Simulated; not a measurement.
# Pair distributions of amorphous 76HfO₂–24La₂O₃ (mol %)

Amorphous 76HfO₂–24La₂O₃ (mol %) at 7.32 g/cm³. 87 atoms were held at 5000 K as a melt, then quenched to 300 K at 50 K/ps, with the pair potential of Pedone and co-workers (2006); then Hf took the place of Zr and La took the place of Nd. After that the atoms were relaxed with PBE in the fixed cell. The density was set from the start. At this density PBE finds a pressure of −2.7 GPa: the cell would rather shrink. g(r) compares the number of pairs at each distance with that of a uniform spread of atoms, here smoothed by 0.07 Å.

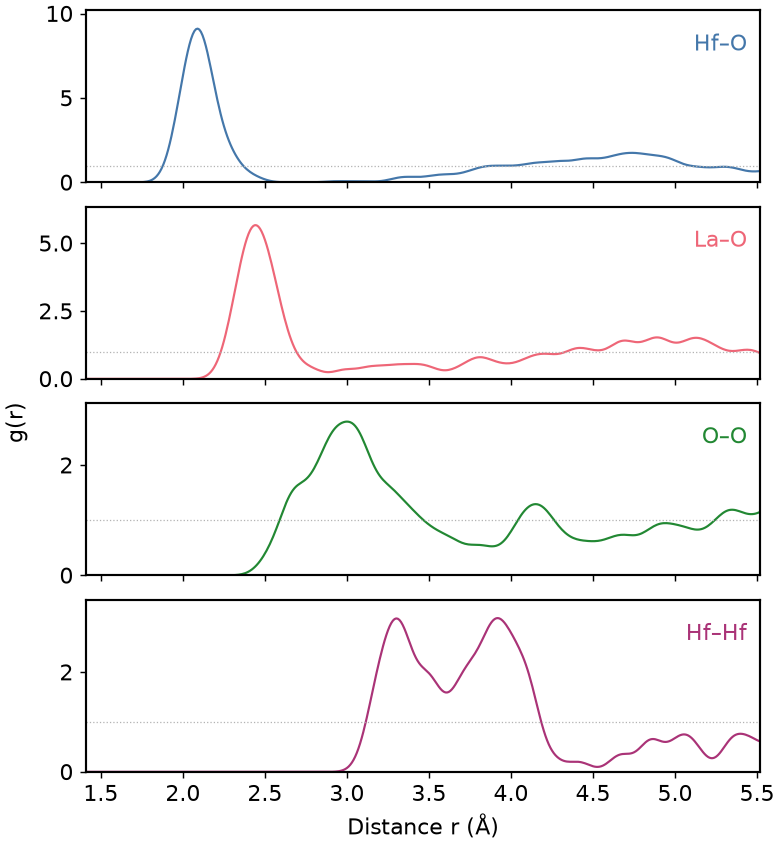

**Which pair of atoms stands closest, and where is its first peak?** Hf–O, at 2.09 Å.

**How many O neighbours has a Hf atom, and does the number depend on a cutoff?** The Hf–O bonds average 2.12 Å, with a spread of 0.10 Å, and no Hf–O pair lies between 2.43 and 2.94 Å, so neighbours can be counted without a choice of cutoff: 5.89 for each Hf atom on average.

Unless a measurement is named, the values are calculated.

The run (relaxation of atoms, PBE, La12Hf19O56, 87 atoms, k-mesh 1×1×1, cutoff 420 eV) took 10 min on 4 threads of Arm Neoverse V1, shared host.
